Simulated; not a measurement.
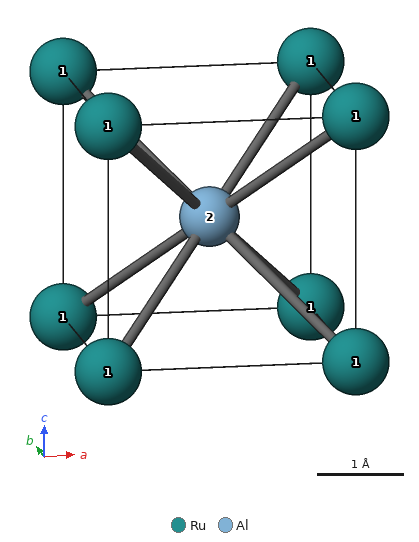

*The structure as given in the input (ball-and-stick view of the cell of the calculation, seen slightly off an axis; atoms are numbered from 1 in the order of the input).*

Near neighbours in the crystal (not all of them lie inside the picture): Ru has 8 Al at 2.54 Å; Al has 8 Ru at 2.54 Å.

**Geometry relaxation of AlRu**

- system: AlRu (Pm-3m, 2 atoms in the cell)
- method: DFT, PBE, PAW with the program's default frozen-core files, scalar-relativistic, no spin polarisation

The structure was built on a prototype by a generator; it need not be a known phase. It belongs to a series of runs on one base structure; here: cell relaxed at zero pressure. Figures and captions count atoms from 1; the log counts them from 0 in places.

### The input
```yaml
crystal:
  lattice:
    - [2.9282441582, 0.0, 0.0]
    - [0.0, 2.9282441582, 0.0]
    - [0.0, 0.0, 2.9282441582]
  atoms:
    - { symbol: Ru, position: [0.0, 0.0, 0.0] }
    - { symbol: Al, position: [0.5, 0.5, 0.5] }
kpoints:
  mp_grid: { grid: [13, 13, 13] }
scf:
  occupations: { method: fermi_dirac, width: 0.1 }
hamiltonian:
  xc: pbe
  pseudopotentials: { kind: paw }
output:
  forces: true
  stress: true
relax:
  f_tol: 0.005
  max_steps: 40
  cell: {}
```

Machine: 1 thread of Arm Neoverse V2, 128 GiB of memory available, shared host.

Launch command:
```bash
dft run input.yaml --threads 1 --pin off --max-ram 2048MiB --backend cpu --events-out ev --progress --plain --runs-dir out
```

### The program's output
```
Engine: dft, aarch64-unknown-linux-gnu
Pseudopotentials: kind: paw
Pseudopotential: Ru, paw, valence charge 16, recommended cutoff 420 eV (normal), Ru.paw
Pseudopotential: Al, paw, valence charge 3, recommended cutoff 420 eV (normal), Al.paw
Functional definition: PBE
  parameter kappa = 0.804
  parameter beta = 0.06672455060314922
  exchange = pbe_x(kappa = kappa, mu = beta*pi^2/3)
  correlation = pbe_c(beta = beta)
Crystal: 2 atoms, lattice volume = 25.109 Å³
Basis set: ecut = 420 eV, 461 PW (Γ), exchange–correlation on 40×40×40 points (8 copies of the dense FFT grid, shifted against one another)
Bands: 14, of which v1, the nominal top of the filled ones, is band 10 counted from 1 (9 counted from 0)
Symmetry: 48 space group operations
Space group: Pm-3m (ITA 221), of the structure as read, at distance tolerance 2.9e-5 Å
k-points: 84 of 2197
Non-local potential: Ru, projectors of the file, l = 0: 3, l = 1: 2, l = 2: 2, l = 3: 1
Non-local potential: Al, projectors of the file, l = 0: 2, l = 1: 2, l = 2: 1
PAW form: soft (Blöchl's): semilocal exchange-correlation on the pseudo side does not see the compensation charge
PAW one-centre angular grid: Ru, 590 points (default); XC on 64 Gauss nodes
PAW one-centre angular grid: Al, 110 points (default); XC on 64 Gauss nodes
Initial density: superposition of atomic densities (neutral atoms: chi_scale 0, normalization atom), corrected by the library's trained network
Initial wavefunctions: pseudopotential atomic-orbital guess
Functional: x = pbe(κ = 0.804, μ = 0.2195149727645171), c = pbe(β = 0.06672455060314922)
SCF iter   1: F=—  HF=-6417.388382 eV  |F-HF|=—  |Δ(HF+E_count)|=         —  Δρ=3.04e-3  dr2=2.64e-3  ethr=1.77e-3  ⟨swp⟩=5.0  Hψ=6342  notcnv=0
preconditioner: auto → none  [metal: Δε(μ)=0.018 eV  Ē_g=9.414 eV  σ=0.100 eV  W_gap=0.05  n_scr=6 (ndim 8)  ℏωp=24.6 eV  f_vac=0.000  D(μ)=1.35/eV (n_scr^D=18)  sad-step TF]
SCF iter   2: F=—  HF=-6417.387506 eV  |F-HF|=—  |Δ(HF+E_count)|=   8.76e-4  Δρ=1.92e-3  dr2=1.20e-3  ethr=1.39e-5  ⟨swp⟩=2.1  Hψ=2050  notcnv=0
SCF iter   3: F=—  HF=-6417.387167 eV  |F-HF|=—  |Δ(HF+E_count)|=   3.39e-4  Δρ=3.19e-4  dr2=1.58e-5  ethr=6.31e-6  ⟨swp⟩=2.1  Hψ=1505  notcnv=0
SCF iter   4: F=—  HF=-6417.387175 eV  |F-HF|=—  |Δ(HF+E_count)|=   8.29e-6  Δρ=9.45e-5  dr2=1.05e-6  ethr=8.34e-8  ⟨swp⟩=2.0  Hψ=1973  notcnv=0
iter 5 did not close the SCF: its close was put off for the readings that it lacked (scf_convergence_deferred on its scf_iter line)
SCF iter   5: F=-6417.387174 eV  HF=-6417.387174 eV  |F-HF|=3.93e-8  |Δ(HF+E_count)|=   1.02e-6  Δρ=1.37e-5  dr2=1.73e-8  ethr=5.54e-9  ⟨swp⟩=2.0  Hψ=1703  notcnv=0
SCF iter   6: F=-6417.387174 eV  HF=-6417.387174 eV  |F-HF|=1.80e-10  |Δ(HF+E_count)|=   3.35e-8  Δρ=3.42e-6  dr2=6.15e-10  ethr=9.12e-11  ⟨swp⟩=2.0  Hψ=3645  notcnv=0
SCF 1 converged in 6 iterations: F = -6417.387174 eV  dr2 = 6.15e-10
  greatest PAW one-centre occupation: 0.999 electrons in one spin orbital (limit 2), on the Ru atom at site 0 (counted from 0), in its partial waves of l = 0
relax step   1: F+E_penalty+E_count = -6417.38717425 eV  Δ(F+E_penalty+E_count) = +0.000e0 eV  max|allowed force component| = 2.892e-30 eV/Å  Δτ_max = 0.0000 Å  P = +18.565 GPa  Ω = 25.109 Å³  (6 SCF iters, dr2 threshold 1.00e-7 eV, accepted)
Crystal: 2 atoms, lattice volume = 27.265 Å³
Basis set: ecut = 420 eV, 515 PW (Γ), exchange–correlation on 40×40×40 points (8 copies of the dense FFT grid, shifted against one another)
Initial density: handed on by an earlier stage of this run
Initial wavefunctions: those handed on with the density
iter 1 solved again at ethr=1.83e-4 eV; its pass at ethr=3.10e-3 eV (dr2=3.49e-2 eV) is discarded
SCF iter   1: F=—  HF=-6417.503292 eV  |F-HF|=—  |Δ(HF+E_count)|=         —  Δρ=9.55e-3  dr2=3.49e-2  ethr=1.83e-4  ⟨swp⟩=2.0  Hψ=7326  notcnv=0
preconditioner: auto → none  [metal: Δε(μ)=0.054 eV  Ē_g=8.773 eV  σ=0.100 eV  W_gap=0.13  n_scr=6 (ndim 8)  ℏωp=23.6 eV  f_vac=0.000  D(μ)=1.52/eV (n_scr^D=18)]
SCF iter   2: F=—  HF=-6417.495769 eV  |F-HF|=—  |Δ(HF+E_count)|=   7.52e-3  Δρ=3.34e-3  dr2=3.57e-3  ethr=1.83e-4  ⟨swp⟩=1.2  Hψ=1232  notcnv=0
SCF iter   3: F=—  HF=-6417.494782 eV  |F-HF|=—  |Δ(HF+E_count)|=   9.87e-4  Δρ=5.76e-4  dr2=8.75e-5  ethr=1.88e-5  ⟨swp⟩=2.0  Hψ=1499  notcnv=0
SCF iter   4: F=—  HF=-6417.494619 eV  |F-HF|=—  |Δ(HF+E_count)|=   1.63e-4  Δρ=7.53e-5  dr2=3.53e-7  ethr=4.60e-7  ⟨swp⟩=2.1  Hψ=1604  notcnv=0
iter 5 did not close the SCF: its close was put off for the readings that it lacked (scf_convergence_deferred on its scf_iter line)
SCF iter   5: F=-6417.494619 eV  HF=-6417.494619 eV  |F-HF|=1.38e-9  |Δ(HF+E_count)|=   4.98e-7  Δρ=7.23e-6  dr2=3.42e-9  ethr=1.86e-9  ⟨swp⟩=2.3  Hψ=1812  notcnv=0
SCF iter   6: F=-6417.494619 eV  HF=-6417.494619 eV  |F-HF|=1.06e-10  |Δ(HF+E_count)|=  4.13e-10  Δρ=1.65e-6  dr2=3.31e-10  ethr=1.80e-11  ⟨swp⟩=1.1  Hψ=3504  notcnv=0
SCF 2 converged in 6 iterations: F = -6417.494619 eV  dr2 = 3.31e-10
  greatest PAW one-centre occupation: 0.998 electrons in one spin orbital (limit 2), on the Ru atom at site 0 (counted from 0), in its partial waves of l = 0
relax step   2: F+E_penalty+E_count = -6417.49461936 eV  Δ(F+E_penalty+E_count) = -1.074e-1 eV  max|allowed force component| = 2.465e-31 eV/Å  Δτ_max = 0.0000 Å  P = -1.064 GPa  Ω = 27.265 Å³  energy of the carried Pulay correction = -9.902e-4 eV  (6 SCF iters, dr2 threshold 2.00e-7 eV, accepted)
Crystal: 2 atoms, lattice volume = 27.139 Å³
iter 1 solved again at ethr=6.49e-7 eV; its pass at ethr=3.10e-3 eV (dr2=1.23e-4 eV) is discarded
SCF iter   1: F=—  HF=-6417.495314 eV  |F-HF|=—  |Δ(HF+E_count)|=         —  Δρ=5.56e-4  dr2=1.18e-4  ethr=6.49e-7  ⟨swp⟩=2.0  Hψ=6395  notcnv=0
preconditioner: auto → none  [metal: Δε(μ)=0.017 eV  Ē_g=8.766 eV  σ=0.100 eV  W_gap=0.04  n_scr=6 (ndim 8)  ℏωp=23.6 eV  f_vac=0.000  D(μ)=1.52/eV (n_scr^D=18)]
SCF iter   2: F=—  HF=-6417.495151 eV  |F-HF|=—  |Δ(HF+E_count)|=   1.64e-4  Δρ=1.84e-4  dr2=1.06e-5  ethr=6.22e-7  ⟨swp⟩=1.6  Hψ=1372  notcnv=0
SCF iter   3: F=—  HF=-6417.495148 eV  |F-HF|=—  |Δ(HF+E_count)|=   2.91e-6  Δρ=3.59e-5  dr2=3.49e-7  ethr=5.57e-8  ⟨swp⟩=1.7  Hψ=1411  notcnv=0
iter 4 did not close the SCF: its close was put off for the readings that it lacked (scf_convergence_deferred on its scf_iter line)
SCF iter   4: F=-6417.495148 eV  HF=-6417.495148 eV  |F-HF|=1.30e-9  |Δ(HF+E_count)|=   6.59e-8  Δρ=3.99e-6  dr2=9.42e-10  ethr=1.84e-9  ⟨swp⟩=2.2  Hψ=1549  notcnv=0
iter 5 did not close the SCF: its close was put off for the readings that it lacked (scf_convergence_deferred on its scf_iter line)
SCF iter   5: F=-6417.495148 eV  HF=-6417.495148 eV  |F-HF|=1.36e-11  |Δ(HF+E_count)|=   1.78e-9  Δρ=3.96e-7  dr2=1.79e-11  ethr=4.96e-12  ⟨swp⟩=2.2  Hψ=1868  notcnv=0
SCF iter   6: F=-6417.495148 eV  HF=-6417.495148 eV  |F-HF|=9.09e-13  |Δ(HF+E_count)|=  3.64e-12  Δρ=7.51e-8  dr2=4.66e-13  ethr=1.00e-12  ⟨swp⟩=1.0  Hψ=2688  notcnv=0
SCF 3 converged in 6 iterations: F = -6417.495148 eV  dr2 = 4.66e-13
relax step   3: F+E_penalty+E_count = -6417.49514762 eV  Δ(F+E_penalty+E_count) = -5.283e-4 eV  max|allowed force component| = 1.315e-31 eV/Å  Δτ_max = 0.0000 Å  P = -0.130 GPa  Ω = 27.139 Å³  energy of the carried Pulay correction = -9.344e-4 eV  (6 SCF iters, dr2 threshold 2.00e-7 eV, accepted)
Crystal: 2 atoms, lattice volume = 27.122 Å³
iter 1 solved again at ethr=1.40e-8 eV; its pass at ethr=3.10e-3 eV (dr2=2.65e-6 eV) is discarded
SCF iter   1: F=—  HF=-6417.495300 eV  |F-HF|=—  |Δ(HF+E_count)|=         —  Δρ=8.18e-5  dr2=2.59e-6  ethr=1.40e-8  ⟨swp⟩=2.0  Hψ=6362  notcnv=0
preconditioner: auto → none  [metal: Δε(μ)=0.017 eV  Ē_g=8.773 eV  σ=0.100 eV  W_gap=0.04  n_scr=6 (ndim 8)  ℏωp=23.6 eV  f_vac=0.000  D(μ)=1.52/eV (n_scr^D=18)]
SCF iter   2: F=—  HF=-6417.495162 eV  |F-HF|=—  |Δ(HF+E_count)|=   1.37e-4  Δρ=2.28e-5  dr2=1.44e-7  ethr=1.36e-8  ⟨swp⟩=2.3  Hψ=1630  notcnv=0
iter 3 did not close the SCF: its close was put off for the readings that it lacked (scf_convergence_deferred on its scf_iter line)
SCF iter   3: F=-6417.495162 eV  HF=-6417.495162 eV  |F-HF|=8.08e-9  |Δ(HF+E_count)|=   4.25e-8  Δρ=6.23e-6  dr2=1.07e-8  ethr=7.58e-10  ⟨swp⟩=1.3  Hψ=1259  notcnv=0
iter 4 did not close the SCF: its close was put off for the readings that it lacked (scf_convergence_deferred on its scf_iter line)
SCF iter   4: F=-6417.495162 eV  HF=-6417.495162 eV  |F-HF|=2.18e-11  |Δ(HF+E_count)|=   2.50e-9  Δρ=5.52e-7  dr2=2.30e-11  ethr=5.64e-11  ⟨swp⟩=2.4  Hψ=1526  notcnv=0
iter 5 did not close the SCF: its close was put off for the readings that it lacked (scf_convergence_deferred on its scf_iter line)
SCF iter   5: F=-6417.495162 eV  HF=-6417.495162 eV  |F-HF|=0.00e0  |Δ(HF+E_count)|=  3.09e-11  Δρ=6.96e-8  dr2=5.43e-13  ethr=1.00e-12  ⟨swp⟩=1.2  Hψ=1228  notcnv=0
SCF iter   6: F=-6417.495162 eV  HF=-6417.495162 eV  |F-HF|=9.09e-13  |Δ(HF+E_count)|=  9.09e-13  Δρ=5.18e-9  dr2=3.86e-15  ethr=1.00e-12  ⟨swp⟩=1.3  Hψ=2710  notcnv=0
SCF 4 converged in 6 iterations: F = -6417.495162 eV  dr2 = 3.86e-15
relax step   4: F+E_penalty+E_count = -6417.49516235 eV  Δ(F+E_penalty+E_count) = -1.473e-5 eV  max|allowed force component| = 5.341e-32 eV/Å  Δτ_max = 0.0000 Å  P = +0.001 GPa  Ω = 27.122 Å³  energy of the carried Pulay correction = -9.267e-4 eV  (6 SCF iters, dr2 threshold 4.21e-8 eV, accepted)
Basis set: ecut = 420 eV, 515 PW (Γ), exchange–correlation on 48×48×48 points (8 copies of the dense FFT grid, shifted against one another)
Initial wavefunctions: pseudopotential atomic-orbital guess (no wavefunctions were taken with the density)
iter 1 solved again at ethr=7.69e-9 eV; its pass at ethr=3.10e-3 eV (dr2=1.46e-6 eV) is discarded
SCF iter   1: F=—  HF=-6417.496220 eV  |F-HF|=—  |Δ(HF+E_count)|=         —  Δρ=2.35e-4  dr2=9.51e-7  ethr=7.69e-9  ⟨swp⟩=3.0  Hψ=9353  notcnv=0
SCF iter   2: F=—  HF=-6417.496214 eV  |F-HF|=—  |Δ(HF+E_count)|=   6.07e-6  Δρ=1.16e-4  dr2=1.92e-7  ethr=5.01e-9  ⟨swp⟩=2.0  Hψ=1961  notcnv=0
SCF iter   3: F=—  HF=-6417.496219 eV  |F-HF|=—  |Δ(HF+E_count)|=   4.93e-6  Δρ=1.17e-5  dr2=4.58e-9  ethr=1.01e-9  ⟨swp⟩=2.0  Hψ=1947  notcnv=0
SCF iter   4: F=—  HF=-6417.496219 eV  |F-HF|=—  |Δ(HF+E_count)|=   4.87e-8  Δρ=1.31e-6  dr2=9.05e-11  ethr=2.41e-11  ⟨swp⟩=3.0  Hψ=2048  notcnv=0
iter 5 did not close the SCF: its close was put off for the readings that it lacked (scf_convergence_deferred on its scf_iter line)
SCF iter   5: F=-6417.496219 eV  HF=-6417.496219 eV  |F-HF|=1.82e-12  |Δ(HF+E_count)|=  3.86e-10  Δρ=5.29e-8  dr2=2.73e-13  ethr=1.00e-12  ⟨swp⟩=1.0  Hψ=1176  notcnv=0
SCF iter   6: F=-6417.496219 eV  HF=-6417.496219 eV  |F-HF|=1.82e-12  |Δ(HF+E_count)|=    0.00e0  Δρ=1.04e-8  dr2=1.78e-14  ethr=1.00e-12  ⟨swp⟩=3.0  Hψ=4292  notcnv=0
SCF 5 converged in 6 iterations: F = -6417.496219 eV  dr2 = 1.78e-14
relax step   5: F+E_penalty+E_count = -6417.49621916 eV  Δ(F+E_penalty+E_count) = -1.057e-3 eV  max|allowed force component| = 6.985e-32 eV/Å  Δτ_max = 0.0000 Å  P = +0.034 GPa  Ω = 27.122 Å³  stress off target by 3.41e-2 GPa  SCF on the basis re-selected at this cell (its energy is not comparable with the rows above)  (6 SCF iters)
```

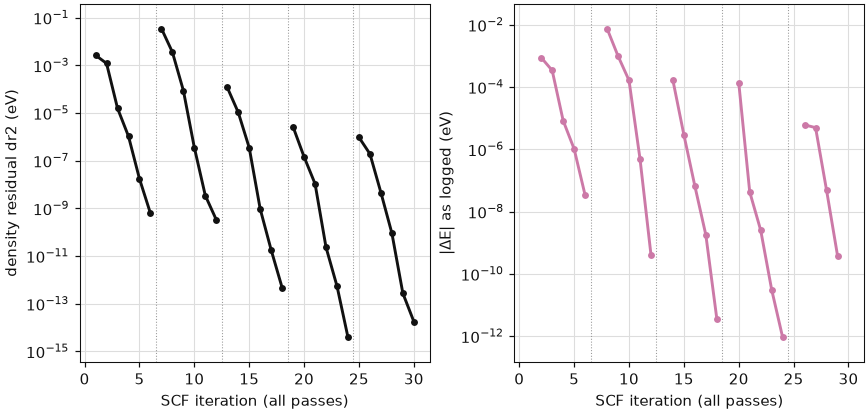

*Convergence of the self-consistent field: density residual dr2 and size of the energy change against the SCF iteration. The dotted lines part the SCF passes of the relaxation: geometry steps, rejected trials and re-solves on a re-selected basis.*

The 5 passes take 6 iterations each, 30 in all.

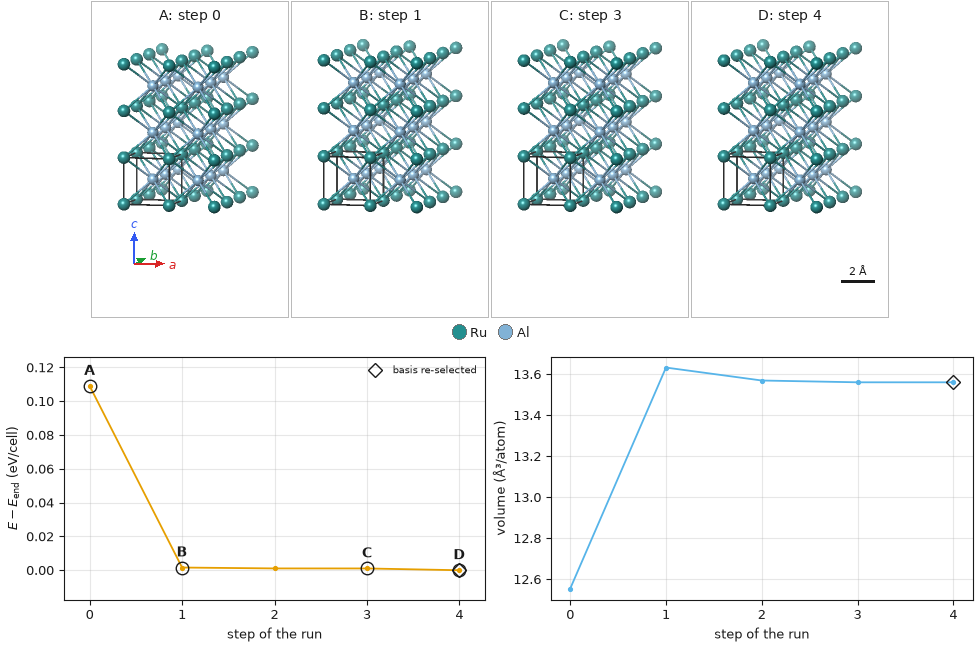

*Frames of the relaxation (ball-and-stick view of the cell of the calculation, repeated 2 × 3 × 3, seen slightly off an axis) above the curves, on which the letters mark them (the first geometry is step 0 here and step 1 in the log).*

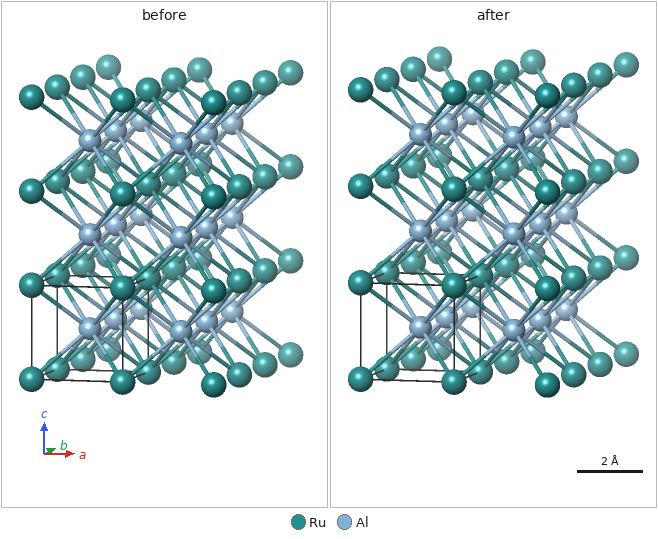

*Before (left) and after (right) the relaxation, at one scale (ball-and-stick view of the cell of the calculation, repeated 2 × 3 × 3, seen slightly off an axis).*

No atom moves by more than 0.005 Å relative to the cell. Cell: a = b = c 2.928 → 3.004 Å (+2.6 %). Volume +8.0 %. Distances before and after: Ru1–Al2 2.536 → 2.602 Å. The space group stays Pm-3m (No. 221). After 3 geometry steps the energy has fallen by 0.108 eV per cell of the calculation. All forces vanish by symmetry, so only the cell relaxes. Pressure: 18.57 GPa at the start and 0.03 GPa at the end. A last SCF at the same geometry on a re-selected plane-wave basis shifts the energy by −1.1 meV per cell of the calculation. (Atoms are counted from 1 in the order of the input.)

```
basis re-selected at this cell: Δ(F+E_penalty+E_count) = -1.057e-3 eV, ΔP = +0.033 GPa vs the last step (what re-selecting the basis moved, of the pressure what is left beyond the Pulay correction that the steps carried, after the strain that the cell walked since its last selection, with what the two solves' SCF thresholds leave and, on support functions, any second-order correction that the steps lacked; it is no measure of the basis error at this ecutwfc). The dense FFT grid was sized anew with the basis: this SCF ran on 24×24×24 points, the steps before it on 20×20×20, so part of this shift can come from that change (see relax.cell in the input reference). This SCF's stress stands 3.41e-2 GPa from its target on what of the cell is left free (relax.cell.stress_tol is 5.00e-2 GPa) and its largest allowed force component is 6.98e-32 eV/Å (relax.f_tol is 5.00e-3 eV/Å): within both
SCF converged after 6 iterations
Free energy (F): -6417.496219 eV
Harris-Foulkes:  -6417.496219 eV  (|F-HF|=1.82e-12)
Internal energy: -6417.446219 eV  (E = F + TS)
E sigma→0 (E₀):  -6417.471219 eV
Entropy (-TS):   -0.050000 eV (-25.000 meV/atom)
Fermi energy:    15.899310 eV
--- Per-component energies (eV) ---
  E_band       = -124.015366
  E_kinetic    = 542.654174
  E_local      = -1810.497639  (includes V_loc(G=0)·N_el)
  E_nonlocal   = 354.579096
  E_hartree    = 643.243841
  E_xc         = -231.982366
  E_vxc        = -270.402238  (∫ρ·V_xc dr)
  E_paw        = -3929.181080  (= ΣΔE_a)
  E_vpaw       = -226.836268  (= ΣTr[D̂ρ^β])
  E_aug_tail   = -0.000169  (compensation charges beyond the density's cutoff)
  E_ewald      = -1986.262076
  E_smearing   = -0.050000  (= −TS)
  E_closure    = 0.000000  (closes the sum)
  Σ components = -6417.496219   (vs F -6417.496219, Δ=0.00e0)
--- Forces (eV/Å), atoms counted from 1 ---
  atom   1  Ru    -0.00000000     0.00000000    -0.00000000
  atom   2  Al    -0.00000000     0.00000000     0.00000000
  max |Σ_I F_I| component: 2.30e-31 eV/Å
--- Stress (GPa, compression-positive) ---
        0.034053      -0.000000      -0.000000
       -0.000000       0.034053       0.000000
       -0.000000       0.000000       0.034053
  P = ⅓ Tr σ = 0.0341 GPa (0.341 kbar)
--- Relaxed structure (4 steps of the walk, 4 accepted, 1 SCFs on fresh bases) ---
  F+E_penalty+E_count = -6417.49621916 eV   max|allowed force component| = 6.985e-32 eV/Å   (the final SCF, on the basis selected at the relaxed cell)
  cell:  # Å, volume = 27.1216 Å³
    - [3.0044951660267936, -3.209883240645393e-35, -2.5679065925163143e-34]
    - [1.6049416203226964e-34, 3.0044951660267936, -1.2839532962581572e-34]
    - [-2.5679065925163143e-34, -1.2839532962581572e-34, 3.0044951660267936]
  atoms:
    - { symbol: Ru, position: [1.2277218139257692e-33, -8.769441528041204e-34, -4.3847207640206013e-35] }
    - { symbol: Al, position: [0.5, 0.5, 0.5] }
```

### Trajectory as extended XYZ (Å, eV, eV/Å), 5 frames, from step=1 to step=5
```
2
Lattice="2.9282 0.0000 0.0000 0.0000 2.9282 0.0000 0.0000 0.0000 2.9282" Properties=species:S:1:pos:R:3:forces:R:3 step=1 energy=-6417.38717 pressure_GPa=18.57
Ru    0.0000    0.0000    0.0000    0.0000   0.0000   0.0000
Al    1.4641    1.4641    1.4641    0.0000   0.0000   0.0000
2
Lattice="3.0098 0.0000 0.0000 0.0000 3.0098 0.0000 0.0000 0.0000 3.0098" Properties=species:S:1:pos:R:3:forces:R:3 step=2 energy=-6417.49462 pressure_GPa=-1.06
Ru    0.0000    0.0000    0.0000    0.0000   0.0000   0.0000
Al    1.5049    1.5049    1.5049    0.0000   0.0000   0.0000
2
Lattice="3.0051 0.0000 0.0000 0.0000 3.0051 0.0000 0.0000 0.0000 3.0051" Properties=species:S:1:pos:R:3:forces:R:3 step=3 energy=-6417.49515 pressure_GPa=-0.13
Ru    0.0000    0.0000    0.0000    0.0000   0.0000   0.0000
Al    1.5026    1.5026    1.5026    0.0000   0.0000   0.0000
2
Lattice="3.0045 0.0000 0.0000 0.0000 3.0045 0.0000 0.0000 0.0000 3.0045" Properties=species:S:1:pos:R:3:forces:R:3 step=4 energy=-6417.49516 pressure_GPa=0.00
Ru    0.0000    0.0000    0.0000    0.0000   0.0000   0.0000
Al    1.5022    1.5022    1.5022    0.0000   0.0000   0.0000
2
Lattice="3.0045 0.0000 0.0000 0.0000 3.0045 0.0000 0.0000 0.0000 3.0045" Properties=species:S:1:pos:R:3:forces:R:3 step=5 energy=-6417.49622 pressure_GPa=0.03
Ru    0.0000    0.0000    0.0000    0.0000   0.0000   0.0000
Al    1.5022    1.5022    1.5022    0.0000   0.0000   0.0000
```

### Results in brief

| quantity | value |
| --- | --- |
| outcome | converged |
| space group (tolerance 0.01 Å) | Pm-3m (221) |
| electrons treated | 19 |
| free energy | −6417.4962 eV |
| Fermi energy | 15.899 eV |
| pressure | 0.03 GPa |
| final volume | 27.12 Å³ |
| largest force (length of the vector) at the end | under 0.001 eV/Å |
| final cell | a = 3.004 Å, b = 3.004 Å, c = 3.004 Å, α = 90.00°, β = 90.00°, γ = 90.00° |
| wall time | 6.4 s |
| peak memory | 0.31 GiB |
